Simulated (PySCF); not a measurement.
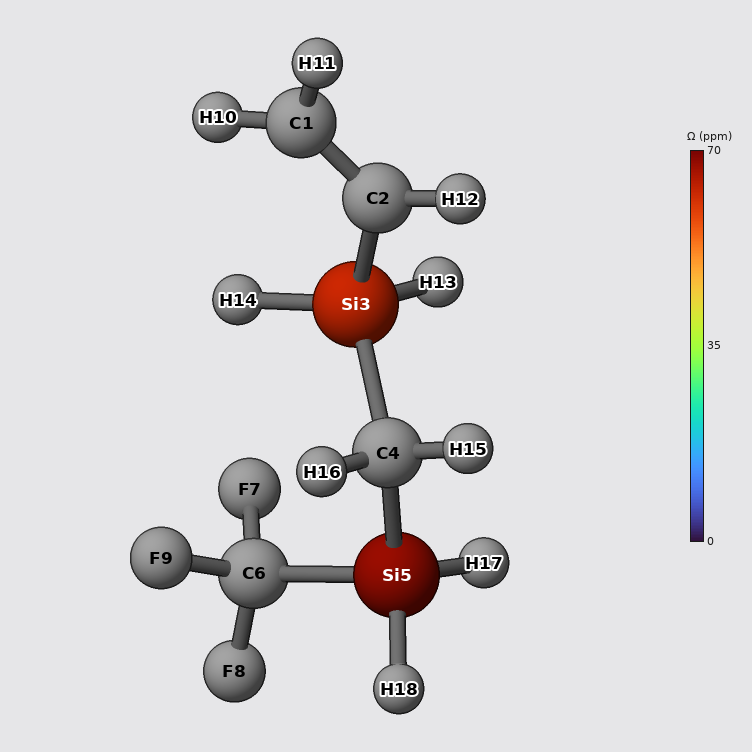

The Si atoms are coloured by the span of their shielding tensor. The geometry was computed by an optimisation with GFN2-xTB. No frequency run is at hand to confirm it as a minimum. Method: GIAO PBE0/pcSseg-1 NMR shielding, non-relativistic, gas phase (PySCF 2.14.0). Principal shieldings σ11 ≤ σ22 ≤ σ33, span Ω = σ33 − σ11, skew κ = 3(σiso − σ22)/Ω.

Give the shielding tensors of the Si atoms.

```csv
atom,σ11,σ22,σ33,σiso,Ω,κ
Si3,355.2,397.0,418.1,390.1,62.9,−0.33
Si5,362.2,378.2,430.0,390.2,67.8,0.53
```

Shieldings and span in ppm.

The geometry is semi-empirical. Around Si such bond lengths and angles can be off by a tenth of an ångström or more and by several degrees, and values that hang on the shape move with them.

Time and hardware: the PBE0/pcSseg-1 NMR shielding run behind this (18 atoms in its input) needed 2.7 min on one thread of Intel Xeon at 2.5 GHz, with a peak memory of 0.87 GiB. The host was shared, so the time is rough.
